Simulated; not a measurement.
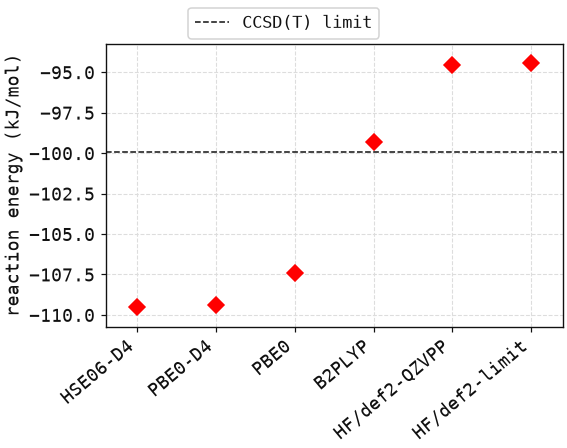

Electronic reaction energy of CH₅BO₂Te (C[Te]B(O)O) + SiH₄ ([SiH4]) → BSiH₅TeO₂ (OB(O)[Te][SiH3]) + CH₄ (C) (SMILES in brackets) at several levels (functionals in def2-TZVPP unless a basis is named), isolated molecules at PBE0-D4 triple-zeta geometries, minima by their frequencies, no zero-point or thermal terms. The line is frozen-core CCSD(T) at the basis limit (MP2 extrapolated from triple and quadruple zeta, plus CCSD(T) less MP2 in a smaller set). B2PLYP holds a correlation term that converges slowly with the basis, so part of the distance to the limit is basis error. No dispersion term is added to PBE0 and B2PLYP. Core potentials past Kr.

Question: What do zero-point energy and temperature add?

Answer: Zero-point change 6.3 kJ/mol; at 298.15 K and 1 bar the CCSD(T) limit plus thermal terms gives an enthalpy of reaction of −93.0 and a free energy of −90.5 kJ/mol (harmonic PBE0-D4 modes, ideal gas).

Question: What range do the values span, the line included?

Answer: From −109.5 kJ/mol (HSE06-D4) to −94.5 kJ/mol (HF/def2-limit).

Caveats: outer-core shells are correlated without core-valence functions, which makes the correlated values less sure; spin-orbit coupling is left out, and with Te it can shift these values; one conformer of each flexible molecule.
